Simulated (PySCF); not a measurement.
# Single-point calculation of GaH₅S

The run: single-point calculation of GaH₅S. Method and program: CCSD(T)/cc-pVDZ, RHF (PySCF 2.14.0).

The geometry comes from this level: PBE0-D4/def2-TZVP.

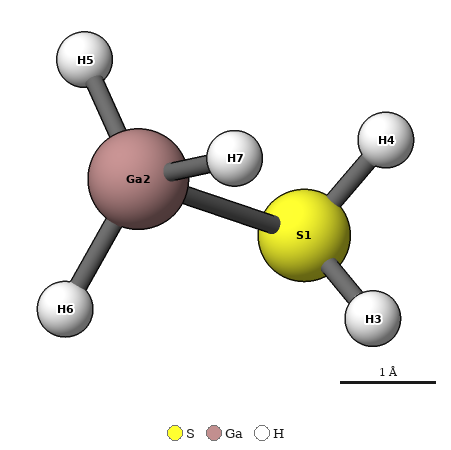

Figure 1. The structure (ball-and-stick view, seen at a tilt; atoms are numbered from 1 in the order of the input). Sticks mark near contacts.

### Input (job.py)
```python
from pyscf import gto, scf, cc

mol = gto.M(
    atom='''
S   -0.794500  -1.301600   0.079900
Ga   0.181600   1.099400  -0.113700
H   -0.081600  -1.698200   1.147200
H    0.042100  -1.903600  -0.781700
H   -0.401300   1.363700  -1.552200
H   -0.587500   1.657800   1.141400
H    1.702400   0.714400   0.033400
''',
    verbose=3,
    basis='cc-pvdz',
    spin=0,
    max_memory=1860,
    charge=0,
)

mf = scf.RHF(mol)
mf.conv_tol = 0.001
mf.kernel()

mycc = cc.CCSD(mf, frozen=14)
mycc.kernel()
e_t = mycc.ccsd_t()
e_tot = mycc.e_tot + e_t
print('E = %.10f Eh' % e_tot)
```

Machine: 1 thread of Arm Neoverse V2, 24 GiB of memory available, shared host.

Launch command:
```bash
OMP_NUM_THREADS=1 python job.py
```

### Output
```
converged SCF energy = -2323.63095067789
E(CCSD) = -2323.926391869014  E_corr = -0.2954411911252491
CCSD(T) correction = -0.00733467419838084
E = -2323.9337265432 Eh
```

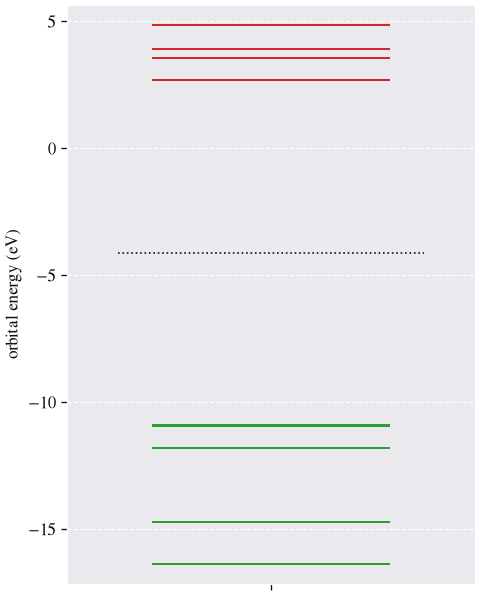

Figure 2. Orbital energies near the frontier (SCF reference); the dotted line parts filled from empty levels, and levels within 0.02 eV of each other stand side by side. Highest filled −10.91 eV, lowest empty 2.69 eV, 13.60 eV apart.

### Key numbers

| quantity | value |
| --- | --- |
| outcome | converged |
| total energy | −2323.933727 hartree |
| SCF energy | −2323.630951 hartree |
| correlation energy | −0.302776 hartree |
| (T) correction | −0.007335 hartree |
| basis functions | 70 |
| T1 diagnostic | 0.008 |
| HOMO of the SCF reference | −10.91 eV |
| LUMO of the SCF reference | 2.69 eV |
| wall time | 7.5 s |
| peak memory | 0.21 GiB |
